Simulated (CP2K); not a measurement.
# C2H2FO+ (SMILES [O+]#CCF): RM1

What is the vertical singlet–triplet gap of C2H2FO+ at RM1? 

The results are computed with CP2K 2026.2.

3 further runs of the same task are left out: 3 set aside as unsound or not needed.

**1. The molecule**

The species is C2H2FO+ (6 atoms), meant as a singlet with charge +1. SMILES: `[O+]#CCF`. Geometry: relaxed at GFN2-xTB.

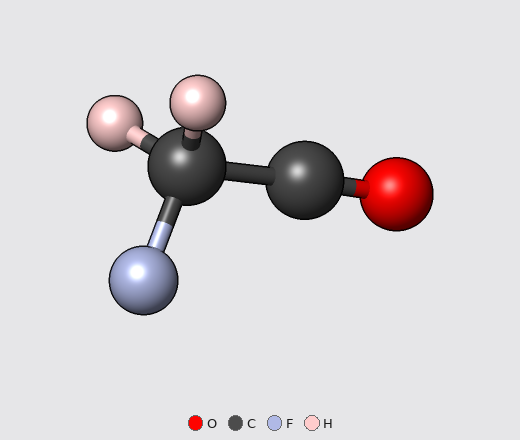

Viewed from a chosen angle; oxygen red, carbon dark grey, fluorine light blue, hydrogen pink.

**2. The energy at RM1**

molecule.xyz reads:

```xyz
6

O     -1.265800    -1.593990     0.417170
C     -0.611290    -0.722430     0.216160
C      0.249990     0.369390    -0.063400
F      1.209080     0.002270    -0.941840
H      0.742170     0.725860     0.870880
H     -0.324150     1.218910    -0.498970
```

molecule.inp reads:

```
&GLOBAL
   PROJECT molecule
   RUN_TYPE ENERGY
   PRINT_LEVEL MEDIUM
&END

&FORCE_EVAL
   METHOD Quickstep
   &DFT
      CHARGE 1
      MULTIPLICITY 1
      &QS
         METHOD RM1
         EPS_DEFAULT 1.0E-10
         &SE
            &COULOMB
               CUTOFF [angstrom] 50
               RC_RANGE [angstrom] 0
            &END
            &EXCHANGE
               CUTOFF [angstrom] 50
               RC_RANGE [angstrom] 0
            &END
         &END
      &END
      &POISSON
         PERIODIC NONE
         POISSON_SOLVER ANALYTIC
      &END
      &SCF
         SCF_GUESS ATOMIC
         EPS_SCF 1.0E-06
         MAX_SCF 40
         &OT ON
            MINIMIZER DIIS
            PRECONDITIONER FULL_ALL
         &END
         &OUTER_SCF
            EPS_SCF 1.0E-06
            MAX_SCF 8
         &END
      &END
      &PRINT
         &MOMENTS
            PERIODIC F
            REFERENCE COM
            MAX_MOMENT 1
         &END
         &MO_CUBES
            NLUMO 3
            NHOMO -1
            WRITE_CUBE F
         &END
         &HIRSHFELD OFF
         &END
      &END
   &END
   &SUBSYS
      &CELL
         ABC [angstrom] 14.5 14.8 13.8
         PERIODIC NONE
      &END
      &TOPOLOGY
         COORD_FILE_NAME molecule.xyz
         COORD_FILE_FORMAT XYZ
         &CENTER_COORDINATES
         &END
      &END
   &END
&END
```

Launch:

```console
$ OMP_NUM_THREADS=1 cp2k.psmp -i molecule.inp -o molecule.out
```

Standard output:

```text
CP2K| version string:                                       CP2K version 2026.2
[...]
 GLOBAL| Method name                                                        CP2K
[...]
 GLOBAL| Run type                                                         ENERGY
[...]
                             - Atoms:                                          6
[...]
                             - Spherical basis functions:                     18
[...]
 Number of electrons:                                                         22
[...]
     1 OT DIIS     0.15E+00    0.0     0.62992947       -33.0877870988 -3.31E+01
[...]
     7 OT DIIS     0.15E+00    0.0     0.00000063       -39.4370676648 -9.98E-11
  *** SCF run converged in     7 steps ***
  Core-core repulsion energy [eV]:                           1379.40500115367445
  Core Hamiltonian energy [eV]:                             -1741.09174493313390
  Two-electron integral energy [eV]:                        -1422.90088525131227
  Electronic energy [eV]:                                   -2452.54218755879037
  Total energy [eV]:                                        -1073.13718640511570
  Atomic reference energy [eV]:                              1079.03366462176791
  Heat of formation [kcal/mol]:                               135.97602872821670
[...]
 SE_DIPOLE| Moment [Debye]          2.65960105      -0.91180531      -2.39793371
 SE_DIPOLE| Derivative [a.u.]       0.00000000       0.00000000       0.00000000
 *** WARNING in qs_scf_post_se.F:140 :: Printing of MO cube files not ***
 *** implemented for Semi-Empirical method.                           ***
 ENERGY| Total FORCE_EVAL ( QS ) energy [hartree]            -39.437067664846253
[...]
```

Run time: 1.2 s. Hardware: 1 thread of Intel Xeon 6975P-C (Granite Rapids), shared host; peak memory 0.18 GiB.

**3. The triplet**

molecule.xyz is that of step 2.

gas.inp reads:

```
&GLOBAL
  PROJECT_NAME gas
  RUN_TYPE ENERGY
  PRINT_LEVEL MEDIUM
&END GLOBAL
&FORCE_EVAL
  METHOD Quickstep
  &DFT
    CHARGE 1
    MULTIPLICITY 3
    UNRESTRICTED_KOHN_SHAM T
    &QS
      METHOD RM1
      EPS_DEFAULT 1.0E-10
      &SE
        &COULOMB
          CUTOFF [angstrom] 50
          RC_RANGE [angstrom] 0
        &END COULOMB
        &EXCHANGE
          CUTOFF [angstrom] 50
          RC_RANGE [angstrom] 0
        &END EXCHANGE
      &END SE
    &END QS
    &POISSON
      PERIODIC NONE
      POISSON_SOLVER ANALYTIC
    &END POISSON
    &SCF
      SCF_GUESS ATOMIC
      EPS_SCF 1.0E-06
      MAX_SCF 80
      ADDED_MOS 8
      &DIAGONALIZATION
        ALGORITHM STANDARD
      &END DIAGONALIZATION
      &MIXING
        METHOD DIRECT_P_MIXING
        ALPHA 0.4
      &END MIXING
    &END SCF
    &PRINT
      &MOMENTS
        PERIODIC F
        REFERENCE COM
        MAX_MOMENT 1
      &END MOMENTS
      &MO ON
        ENERGIES T
        OCCUPATION_NUMBERS T
        NDIGITS 6
        &EACH
          QS_SCF 0
        &END EACH
        ADD_LAST NUMERIC
      &END MO
      &HIRSHFELD OFF
      &END HIRSHFELD
    &END PRINT
  &END DFT
  &SUBSYS
    &CELL
      ABC 14.5 14.8 13.8
      PERIODIC NONE
    &END CELL
    &TOPOLOGY
      COORD_FILE_NAME molecule.xyz
      COORD_FILE_FORMAT XYZ
      &CENTER_COORDINATES
      &END CENTER_COORDINATES
    &END TOPOLOGY
  &END SUBSYS
&END FORCE_EVAL
```

Launch:

```console
$ OMP_NUM_THREADS=1 cp2k.psmp -i gas.inp > gas.out 2>&1
```

Standard output:

```text
CP2K| version string:                                       CP2K version 2026.2
[...]
 GLOBAL| Method name                                                        CP2K
[...]
 GLOBAL| Run type                                                         ENERGY
[...]
 *** WARNING in qs_environment.F:2210 :: More added MOs requested than     ***
 *** available. The full set of unoccupied MOs will be used. Use           ***
 *** 'ADDED_MOS -1' to always use all available MOs and to get rid of this ***
[...]
                             - Atoms:                                          6
[...]
                             - Spherical basis functions:                     18
[...]
 Number of electrons:                                                         12
[...]
     1 P_Mix/Diag. 0.40E+00    0.0     0.37615476       -33.9172887861 -3.39E+01
[...]
    32 DIIS/Diag.  0.43E-06    0.0     0.00000097       -39.2544942673 -1.57E-11
  *** SCF run converged in    32 steps ***
  Core-core repulsion energy [eV]:                           1379.40500115367445
  Core Hamiltonian energy [eV]:                             -1732.52880314076447
  Two-electron integral energy [eV]:                        -1430.09061923124045
  Electronic energy [eV]:                                   -2447.57411275638424
  Total energy [eV]:                                        -1068.16911160271025
  Atomic reference energy [eV]:                              1079.03366462176791
  Heat of formation [kcal/mol]:                               250.54256441862537
[...]
 SE_DIPOLE| Moment [Debye]         -1.25091105      -4.88148883      -0.78074189
 SE_DIPOLE| Derivative [a.u.]       0.00000000       0.00000000       0.00000000
 ENERGY| Total FORCE_EVAL ( QS ) energy [hartree]            -39.254494267308132
[...]
```

Run time: 0.93 s. Hardware: 1 thread of Intel Xeon 6975P-C (Granite Rapids), shared host; peak memory 0.19 GiB.

**4. Summary of results**

At RM1:

```
                                        quantity           value
                           singlet: total energy    -39.43707 Eh
                      singlet: heat of formation  136.0 kcal/mol
                           triplet: total energy    -39.25449 Eh
     triplet: HOMO energy (highest over α and β)       -14.27 eV
      triplet: LUMO energy (lowest over α and β)       -12.22 eV
                      triplet: heat of formation  250.5 kcal/mol
vertical energy of the triplet above the singlet        4.968 eV
```

**Reading.** At this shape the triplet lies 4.97 eV (115 kcal/mol) above the singlet.
